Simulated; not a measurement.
# Mo/AlN/W: conductance against the thickness of the layer, part 3 of 6

Wanted: T(E), the conductance and its decay constant for Mo/AlN/W. The lower electrode is Mo bcc(001), the upper one W bcc(001); the barrier is AlN zinc blende(001) (Al and N faces). In the first transport cell, after relaxation, the nearest pair of electrode and barrier is Mo–Al at 2.82 Å, at a slant, at the lower face and W–N at 2.50 Å, at a slant, at the upper one. All share a net of side 3.15 Å, which strains the lower electrode by +0.0 %, the upper one by -0.6 % and the barrier by +1.2 %, against typed lattice constants near PBE's. The first steps treat the bulk electrodes alone.

PBE DFT, plane waves, PAW files (the session's first sound run).

So far: The starting structure; The strained electrode, electrode Mo bcc(001); Layer spacing of the electrode, electrode W bcc(001); Relaxing the interfaces.

### Step 4. Relaxing the interfaces (continued)

Relaxation path:

```tsv
step	energy less that of the first step (eV)	largest force component (eV/Å)
1	0.0000	1.6911
2	-0.4762	1.4762
3	-0.6027	0.3682
4	-0.6052	0.4215
5	-0.6219	0.0937
6	-0.6227	0.0760
7	-0.6230	0.0058
```

The run keeps the 4 symmetry operations that it works with, so distortions that break them were not tested.

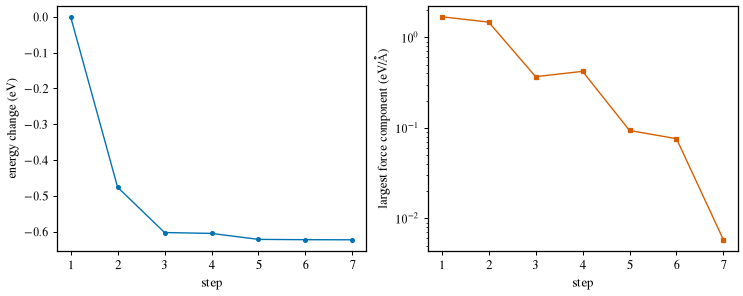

Energy and largest force along the relaxation.

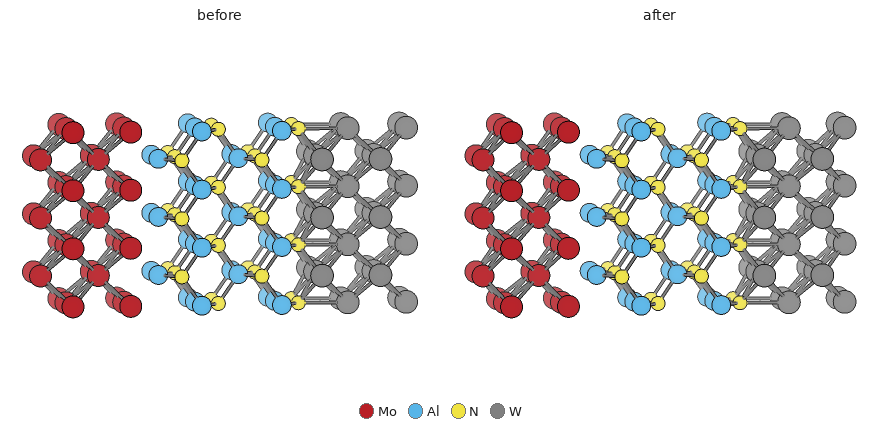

Before and after, at one scale.

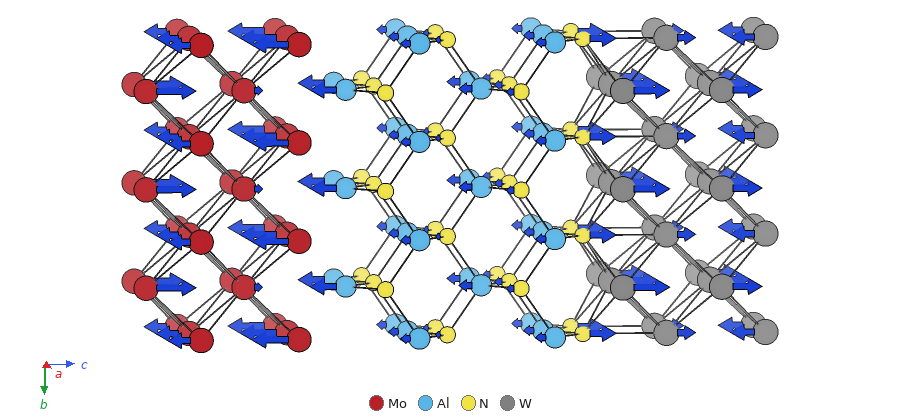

Displacements in the relaxation, exaggerated; the longest in the cell stands for 0.14 Å. 2×3×1 cells are drawn. Some periodic images of atoms are drawn too.

The atoms that moved most (Å):

```tsv
atom	dx	dy	dz	length
Mo1	0.000	0.000	0.135	0.135
Mo4	0.000	0.000	-0.126	0.126
W13	0.000	0.000	0.123	0.123
W15	0.000	0.000	0.101	0.101
Al5	0.000	0.000	-0.092	0.092
N12	0.000	0.000	0.091	0.091
W16	0.000	0.000	-0.085	0.085
Mo2	0.000	0.000	-0.079	0.079
```

This step gave:

```yaml
free_energy: -65050.8118 eV
fermi_energy: 8.359 eV
```

The largest force component on a free atom ends at 0.0058 eV/Å. At one or more of this run's solves the program warned of density in the dipole ramp over its bound, where dipole, forces and levels can be off.

### Step 5. T(E) of the junction

This step: PBE DFT, plane waves, PAW files; ballistic transmission by layer matching between semi-infinite leads.

System of this step: Mo/AlN/W. The cell holds 30 atoms: 11 Mo, 4 Al, 4 N and 11 W. Its edges and angles: a = 3.150 Å, b = 3.150 Å, c = 56.326 Å, α = 90.0°, β = 90.0°, γ = 90.0°. Regions: left electrode, 11 atoms (11 Mo); barrier, 8 atoms (4 Al and 4 N); right electrode, 11 atoms (11 W). Vacuum lies along c.

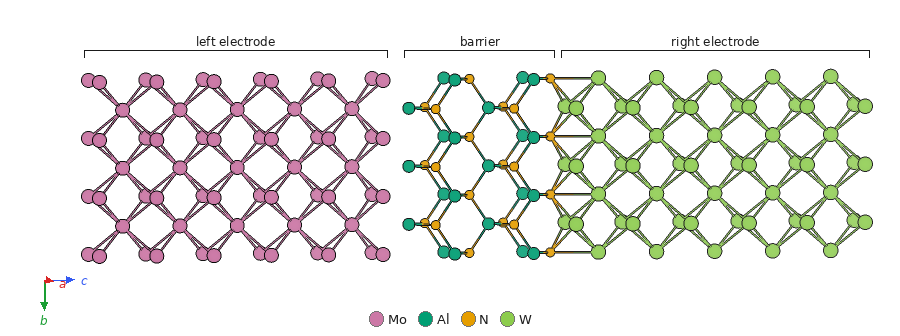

The cell of this step (molybdenum pink, aluminium teal, nitrogen orange, tungsten green). 1×3×1 cells are drawn. Some periodic images of atoms are drawn too.

The relaxed core is set between ideal electrode layers (this cell holds 8 atomic planes between the electrodes; where that differs from the relaxed slab, whole periods were copied in or cut out without a new relaxation), which the solver continues as semi-infinite leads. A wide energy window on a coarse mesh (10×10) shows where the Fermi level lies against the barrier's bands; the projected density of states shows how far the metals' states reach in.

Input file input.yaml:

```yaml
crystal:
  lattice:
    - [3.15, 0.0, 0.0]
    - [0.0, 3.15, 0.0]
    - [0.0, 0.0, 56.3262230496]
  atoms:
    - { symbol: Mo, position: [0.0, 0.0, 0.1242760409] }
    - { symbol: Mo, position: [0.5, 0.5, 0.1523909621] }
    - { symbol: Mo, position: [0.0, 0.0, 0.1805058833] }
    - { symbol: Mo, position: [0.5, 0.5, 0.2086208045] }
    - { symbol: Mo, position: [0.0, 0.0, 0.2367357257] }
    - { symbol: Mo, position: [0.5, 0.5, 0.2648506469] }
    - { symbol: Mo, position: [0.0, 0.0, 0.2929655681] }
    - { symbol: Mo, position: [0.5, 0.5, 0.3210804893] }
    - { symbol: Mo, position: [0.0, 0.0, 0.3491954105] }
    - { symbol: Mo, position: [0.5, 0.5, 0.3773103316] }
    - { symbol: Mo, position: [0.0, 0.0, 0.4025266814] }
    - { symbol: Al, position: [0.5, 0.5, 0.4332480866] }
    - { symbol: "N", position: [0.0, 0.5, 0.4542019797] }
    - { symbol: Al, position: [0.0, 0.0, 0.4729858502] }
    - { symbol: "N", position: [0.5, 0.0, 0.4926425807] }
    - { symbol: Al, position: [0.5, 0.5, 0.5114819532] }
    - { symbol: "N", position: [0.0, 0.5, 0.5311941383] }
    - { symbol: Al, position: [0.0, 0.0, 0.5503859387] }
    - { symbol: "N", position: [0.5, 0.0, 0.5720122342] }
    - { symbol: W, position: [0.0, 0.5, 0.5921089085] }
    - { symbol: W, position: [0.5, 0.0, 0.6193191645] }
    - { symbol: W, position: [0.0, 0.5, 0.6478085862] }
    - { symbol: W, position: [0.5, 0.0, 0.6762980078] }
    - { symbol: W, position: [0.0, 0.5, 0.7047874294] }
    - { symbol: W, position: [0.5, 0.0, 0.733276851] }
    - { symbol: W, position: [0.0, 0.5, 0.7617662726] }
    - { symbol: W, position: [0.5, 0.0, 0.7902556942] }
    - { symbol: W, position: [0.0, 0.5, 0.8187451159] }
    - { symbol: W, position: [0.5, 0.0, 0.8472345375] }
    - { symbol: W, position: [0.0, 0.5, 0.8757239591] }
kpoints:
  mp_grid: { grid: [8, 8, 1] }
scf:
  occupations: { method: fermi_dirac, width: 0.1 }
  max_iter: 150
hamiltonian:
  xc: pbe
output:
  transmission:
    kmesh: [10, 10]
    e_range: [-3, 3]
    de: 0.1
    leads: [[4, 5], [24, 25]]
  dos: { projected: true, e_range: [-6, 5], de: 0.05 }
  write_potential: true
  write_density: true
  volumetric_format: npy
  elf: true
```

On the command line:

```bash
$ dft run input.yaml --threads 4 --pin off --max-ram 12288MiB --backend cpu --events-out ev --progress --plain --runs-dir out
```

Numbers of over 12 decimals in the logs are rounded to 6 here.

Output:

```text
[...]
Crystal: 30 atoms, lattice volume = 558.897 Å³
Basis set: ecut = 420 eV, 11029 PW (Γ)
Bands: 204, of which v1, the nominal top of the filled ones, is band 170 counted from 1 (169 counted from 0)
Symmetry: 4 space group operations
[...]
k-points: 25 of 64
[...]
SCF iter   1: F=—  HF=-172436.753839 eV  |F-HF|=—  |Δ(HF+E_count)|=         —  Δρ=9.94e-3  dr2=4.78e1  ethr=1.77e-3  ⟨swp⟩=8.2  Hψ=23607  notcnv=0
[...]
SCF iter  10: F=-172436.404163 eV  HF=-172436.404163 eV  |F-HF|=1.14e-8  |Δ(HF+E_count)|=   1.19e-8  Δρ=1.13e-6  dr2=2.42e-8  ethr=2.94e-11  ⟨swp⟩=8.4  Hψ=13742  notcnv=0
SCF 1 converged in 10 iterations: F = -172436.404163 eV  dr2 = 2.42e-8
[...]
transmission: 231 of 2304 steps passed
transmission: 461 of 2304 steps passed
[...]
transmission: 2304 of 2304 steps passed
WARN: The output density's exchange-correlation potential varies sharply where the density is thin. Do not read a vacuum level from v_tot or v_xc, or from such a field of the output density. On a cell that repeats whose density bears no net charge and no dipole along the vacuum's axis use v_es (v_loc + v_h of the components); under efield.dipole_correction with no amplitude use v_es + v_field, which holds any externa [...]
SCF converged after 10 iterations
Free energy (F): -172436.404163 eV
[...]
Internal energy: -172435.855653 eV  (E = F + TS)
E sigma→0 (E₀):  -172436.129908 eV
Entropy (-TS):   -0.548509 eV (-18.284 meV/atom)
Fermi energy:    14.063451 eV
[...]
--- Band table (eV; the first three rows and the last of 25) ---
  k-point 0: bands = [... 166 lower, 13.4490, 13.5579, 13.6435, 13.7124, 13.7185, 13.7860, 13.8378, 13.9404, ... 30 higher]
  k-point 1: bands = [... 166 lower, 13.5202, 13.7822, 13.8488, 13.9185, 13.9404, 13.9530, 14.0976, 14.1979, ... 30 higher]
  k-point 2: bands = [... 166 lower, 13.6338, 13.7058, 13.7302, 13.7777, 14.0050, 14.3464, 14.3880, 14.4161, ... 30 higher]
  k-point 24: bands = [... 166 lower, 14.7483, 15.0979, 15.2075, 15.5347, 15.6428, 15.8536, 15.8603, 15.9832, ... 30 higher]
--- Transmission ---
  basis      : 89 plane waves across, 64 finite elements along
  points     : 36, standing for a mesh of 10 x 10
  energies   : 61 from -3.000000 to 3.000000 eV about the Fermi level, 0.100000 eV apart; the leads are filled to 0.000000 eV, and channels, transmission and decay are at 0.000000 eV
  crystal 0  : Mo1, at the sites [4, 5], period 1.5836 Å, over 15.84 Å; its Hamiltonian steps by up to 60.4 meV: too much for a lead, lay more layers or, if its atoms are ordered, name the step of that order
    offset         : up to 0.0000 Å between an atom of the period and one for which it stands
    channels       : 1.620000e0 a spin
    conductance    : none, the energies end too early or step too widely for 300 K: set another output.transmission.e_range or a lower de, or, where they end at an eighth of basis.ecutwfc, a higher one
    slowest decay  : 0.0707 /Å at (0.2000, 0.5000)
  crystal 1  : W1, at the sites [24, 25], period 1.6047 Å, over 16.05 Å; its Hamiltonian steps by up to 31.7 meV: too much for a lead, lay more layers or, if its atoms are ordered, name the step of that order
[...]
channels       : 1.180000e0 a spin
[...]
slowest decay  : 0.0623 /Å at (0.3000, 0.2000)
  junction   : crystal 0 to crystal 1, 14.82 to 41.20 Å
    transmission   : 2.273393e-3 a spin
[...]
```

Wall time 7.1 min (4 threads of Intel Xeon Platinum 8488C (Sapphire Rapids), shared host); peak memory 4.3 GiB; 22 min of CPU time.

The column dr2 measures how far the density is from self-consistency, as an energy; F and HF (Harris–Foulkes) agree once it is small.

Numbers from this step:

| Property | Result |
| --- | --- |
| free energy | -172436.4042 eV |
| Fermi energy | 14.06 eV |
| level to which the leads are filled | 0 eV from the Fermi level |
| transmission at the energy nearest the Fermi level, one spin | 0.002273 |
| channels at the energy nearest the Fermi level, one spin | 1.62 |
| channels of the upper lead | 1.18 |
| step of the lead's Hamiltonian | 60.4 meV |
| potential step in the upper lead | 31.7 meV |

One spin. The transmission, zone mean by energy, zero at the Fermi level:

```tsv
energy (eV)	transmission, zone mean
-3.000	0.0940
-2.900	0.135
-2.500	0.0178
-2.400	0.0440
-2.000	0.00999
-1.500	0.00332
-1.000	0.00152
-0.500	0.00508
0.000	0.00227
0.500	0.0109
1.000	0.0125
1.500	0.00436
2.000	0.0578
2.500	0.0745
2.700	0.118
3.000	0.0576
```

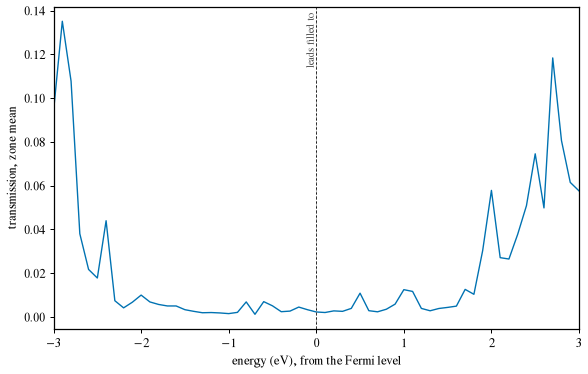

Transmission, zone mean, plotted against energy.

One spin. The open channels, zone mean by energy, zero at the Fermi level:

```tsv
energy (eV)	lower lead	upper lead
-3.000	2.29	2.03
-2.500	1.91	1.95
-2.000	2.31	3.27
-1.500	2.71	2.11
-1.000	1.9	1.38
-0.500	1.38	1.18
0.000	1.62	1.18
0.500	2.14	1.7
1.000	2.9	2.4
1.500	2.54	2.4
2.000	2.42	2.48
2.500	2.24	2.26
3.000	2.16	2.14
```

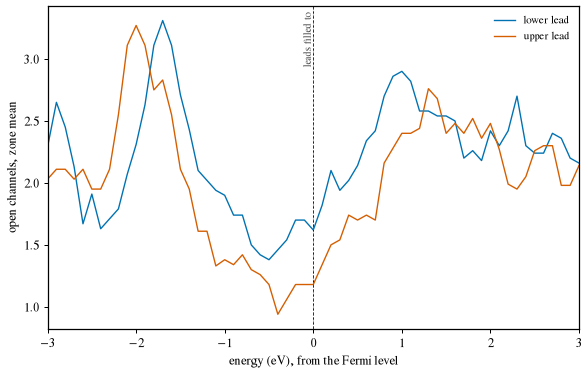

Open channels, zone mean, plotted against energy.

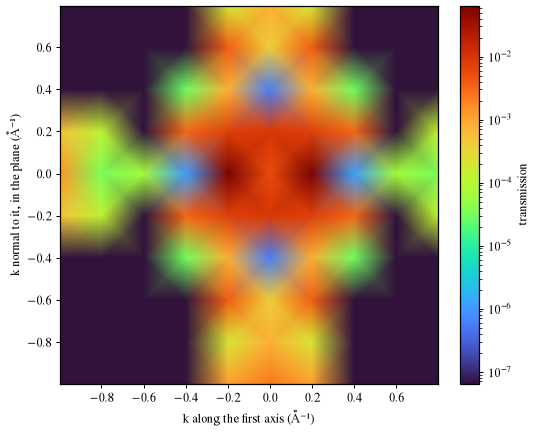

Transmission over k1 and k2. At 0.0000 eV from the Fermi level; zeros and values more than six decades under the largest are shown at that floor.

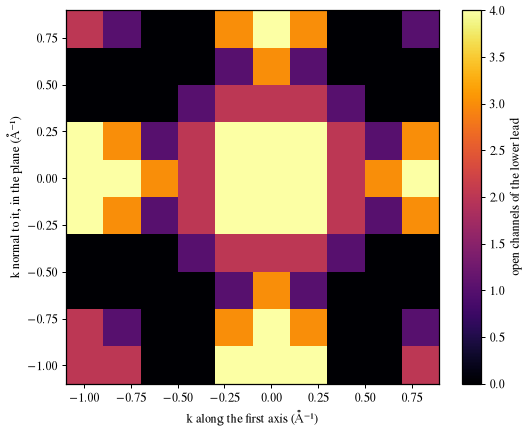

Open channels of the lower lead over k1 and k2. At 0.0000 eV from the Fermi level.

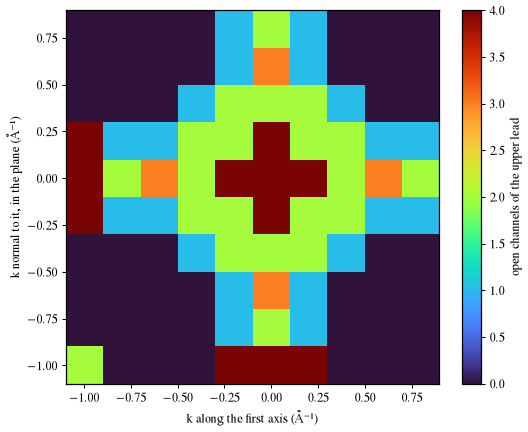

Open channels of the upper lead over k1 and k2. At 0.0000 eV from the Fermi level.

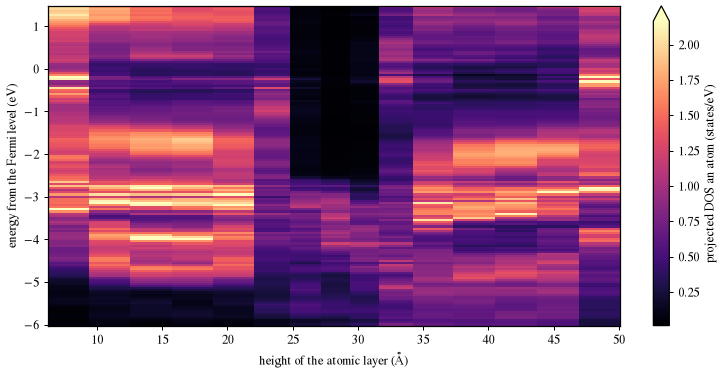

Projected DOS an atom over height of the atomic layer and energy from the Fermi level. Layers: Mo Mo Mo Mo Mo Mo Mo Mo Mo Mo Mo Al N Al N Al N Al N W W W W W W W W W W W; projections on atoms miss part of the total, and the computed bands can run out at the top of the range; a column is the mean of 2 neighbouring layers, the last of those left over.

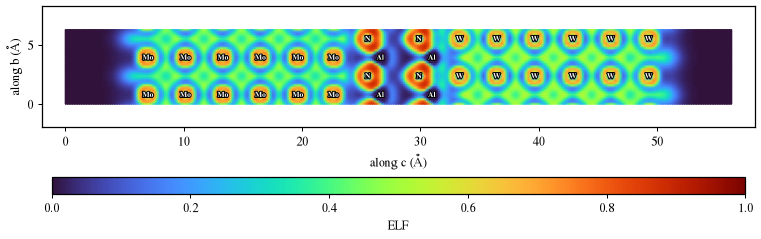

ELF in the cb plane at fractional x = 0.000, with atoms of Mo and N and Al and W within 0.2 Å of it. It is the smooth field of the valence electrons, not physical close to the nuclei. The map starts off the cell's origin, so that atoms lie inside it.

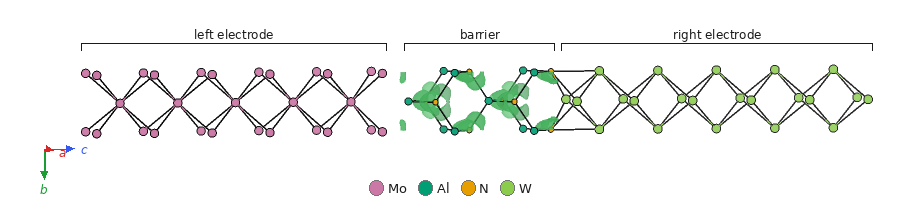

Surface of ELF = 0.81.

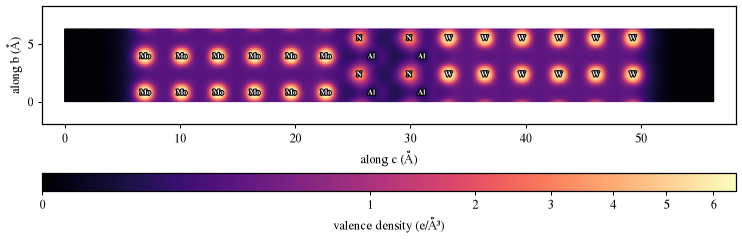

Valence density in the cb plane at fractional x = 0.000, with atoms of Mo and N and Al and W within 0.2 Å of it. It is the smooth field of the valence electrons, not physical close to the nuclei. The map starts off the cell's origin, so that atoms lie inside it. The colour scale is stretched toward low values.

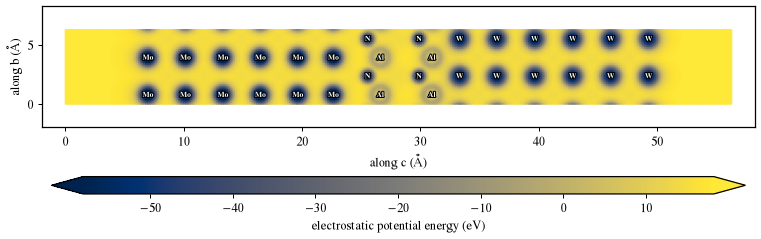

Electrostatic potential energy in the cb plane at fractional x = 0.000, with atoms of Mo and N and Al and W within 0.2 Å of it. With pseudopotentials it is smooth inside the atoms' cores, unlike the true potential. The map starts off the cell's origin, so that atoms lie inside it.

At the Fermi level the transmission is 0.0023, as a zone mean for one spin on this coarse mesh. At the Fermi level the layers of this cell's barrier hold from 0.026 to 0.27 states an eV and atom. In the worse lead the potential repeats within 60 meV, which the program flags as too much for a lead, so G carries that doubt.

(Part 3 of 6 ends here.)

[Logs are printed without paths, hosts, clocks, repeated set-up lines and the standing remarks that a program may print on its own settings, such as how far it seeks lower states.]

[Hosts, paths, dates, database ids (printed as entryN), source tags and the programs' standing remarks are cut or masked in the printed files.]
